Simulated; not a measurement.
# TiH4O4: frequency calculation

System: TiH4O4.
Method: B3LYP/6-31G*, RKS.

The geometry was optimised with B3LYP/6-31G*. Figures and captions count atoms from 1; the log counts them from 0 in places.

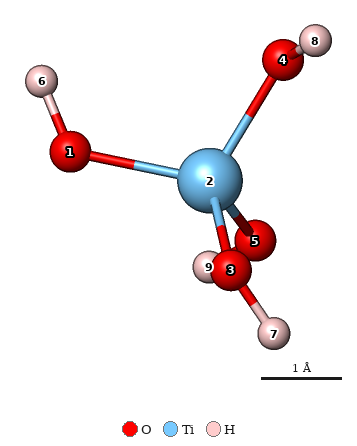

*The structure as given in the input (ball-and-stick view, seen at a tilt; atoms are numbered from 1 in the order of the input). Sticks mark near contacts.*

Bond lengths as drawn: H–O 0.97 Å and O–Ti 1.81 Å.

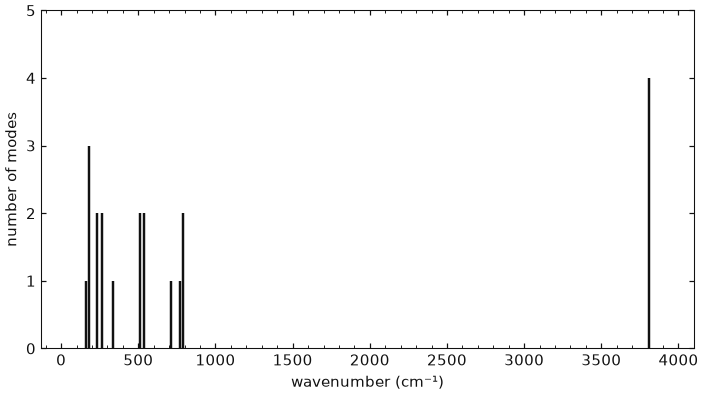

*Harmonic vibrational wavenumbers from the force constants; neighbouring modes closer than 17 cm⁻¹ are counted in one stick.*

21 modes from 163 to 3813 cm⁻¹, none imaginary.

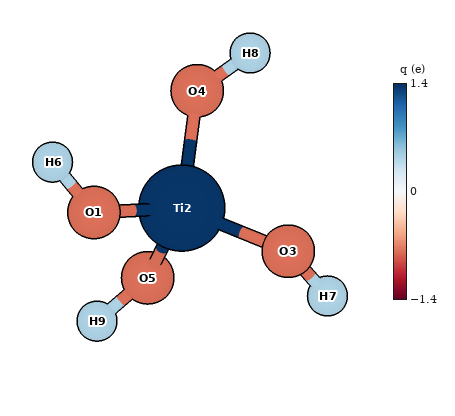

*Mulliken charges, as the colour of each atom (ball-and-stick view, seen at an oblique angle; atoms are numbered from 1 in the order of the input).*

By element: O −0.77, Ti +1.36 and H +0.43 e.

The input that produced these results follows, with the program's output.

### The input
```yaml
crystal:
  periodic: [false, false, false]
  atoms:
    - {symbol: O, position_ang: [-0.122193, 1.287118, -1.261380]}
    - {symbol: Ti, position_ang: [0.000012, 0.000014, -0.000013]}
    - {symbol: O, position_ang: [1.648615, -0.733997, -0.077202]}
    - {symbol: O, position_ang: [-1.250415, -1.269289, -0.296538]}
    - {symbol: O, position_ang: [-0.275981, 0.716199, 1.635082]}
    - {symbol: H, position_ang: [-0.865077, 1.378298, -1.875597]}
    - {symbol: H, position_ang: [2.211269, -0.890533, 0.695048]}
    - {symbol: H, position_ang: [-1.056872, -2.154802, -0.636921]}
    - {symbol: H, position_ang: [-0.289347, 1.666983, 1.817522]}
basis:
  gaussian:
    orbitals: "6-31G*"
hamiltonian:
  xc: {name: B3LYP}
phonons:
  temperatures:
    t_min: 298.15
    t_max: 298.15
    t_step: 1
```

Launched with:
```bash
dft run in.yaml --threads 1 --pin off --max-ram 3480MiB --events-out events.jsonl --progress --plain --runs-dir runs
```

### Log
```
Functional definition: B3LYP
  name "B3LYP"
  parameter a0 = 0.2
  parameter ax = 0.72
  parameter ac = 0.81
  exchange = (1 - a0 - ax)*slater_x + ax*b88_x + a0*exact_x
  correlation = (1 - ac)*vwn_rpa_c + ac*lyp_c
1107 factors; integrals over basis functions are off by at most 3.6e-4 eV
mean field evaluation 1: about -31350.0602 eV, gradient 1.1e2 eV
mean field evaluation 2: about -30951.1669 eV, gradient 4.9e2 eV
mean field evaluation 4: about -31370.2313 eV, gradient 3.5e1 eV
mean field evaluation 8: about -31372.5970 eV, gradient 4.8e-1 eV
mean field evaluation 16: about -31372.5975 eV, gradient 1.2e-5 eV
mean field -31372.59747888 eV, -1152.9216922387 hartree, gradient 1.2e-5 eV, S^2 0.000000; 0 other end points of the search recorded, 0 dependent functions left out
the calculation of the forces begins
reference -31372.59781633 eV, -1152.9217046394 hartree; 29, 29 occupied and 75, 75 virtual orbitals, 1107 factors
these checks for a lower state are left out or cut short: stability, starts, cluster_reference, orbital_swaps, neighbouring_geometries, increment
1107 factors; integrals over basis functions are off by at most 3.6e-4 eV
mean field -31372.59738400 eV, -1152.9216887518 hartree, gradient 2.2e-6 eV, S^2 0.000000; 0 other end points of the search recorded, 0 dependent functions left out
[... from here on the field's lines of each further geometry are left out, up to the last ...]
the calculation of the forces begins
reference -31372.59780582 eV, -1152.9217042535 hartree; 29, 29 occupied and 75, 75 virtual orbitals, 1107 factors
these checks for a lower state are left out or cut short: stability, starts, cluster_reference, orbital_swaps, neighbouring_geometries, increment
1107 factors; integrals over basis functions are off by at most 3.6e-4 eV
mean field -31372.59747045 eV, -1152.9216919287 hartree, gradient 1.3e-6 eV, S^2 0.000000; 0 other end points of the search recorded, 0 dependent functions left out
the calculation of the forces begins
reference -31372.59780789 eV, -1152.9217043294 hartree; 29, 29 occupied and 75, 75 virtual orbitals, 1107 factors
Total energy: -31372.59781633 eV, -1152.9217046394 hartree
Atom 0 at    -0.122193     1.287118    -1.261380 Å, force     0.001140     0.000544     0.000450 eV/Å
Atom 1 at     0.000012     0.000014    -0.000013 Å, force    -0.000092    -0.000015     0.000081 eV/Å
Atom 2 at     1.648615    -0.733997    -0.077202 Å, force    -0.000156    -0.000187    -0.001304 eV/Å
Atom 3 at    -1.250415    -1.269289    -0.296538 Å, force    -0.000920     0.000882     0.000330 eV/Å
Atom 4 at    -0.275981     0.716199     1.635082 Å, force     0.000003    -0.001222     0.000482 eV/Å
Atom 5 at    -0.865077     1.378298    -1.875597 Å, force    -0.001145    -0.000324    -0.000382 eV/Å
Atom 6 at     2.211269    -0.890533     0.695048 Å, force     0.000180    -0.000022     0.001239 eV/Å
Atom 7 at    -1.056872    -2.154802    -0.636921 Å, force     0.000797    -0.000816    -0.000509 eV/Å
Atom 8 at    -0.289347     1.666983     1.817522 Å, force     0.000194     0.001158    -0.000388 eV/Å
Dipole moment:    -0.000013    -0.000022     0.000024 e Å
Vibrations: 163.18 180.48 180.81 180.85 230.58 235.37 267.65 267.73 337.78 511.65 511.71 532.92 540.36 710.07 767.87 792.26 792.27 3805.35 3806.00 3806.05 3812.60 cm⁻¹, zero-point energy 1.390702 eV
```

### Summary

| quantity | value |
| --- | --- |
| outcome | converged |
| total energy | −1152.921705 hartree |
| basis functions | 104 |
| largest force | 0.001 eV/Å |
| zero-point energy | 0.051107 hartree |
| dipole moment | 0.00 D |
| wavenumbers, lowest and highest | 163 and 3813 cm⁻¹ |
| hardware | 1 thread of Arm Neoverse N1, 98 GiB of memory available, shared host |
| wall time | 7.7 min |
| peak memory | 0.24 GiB |
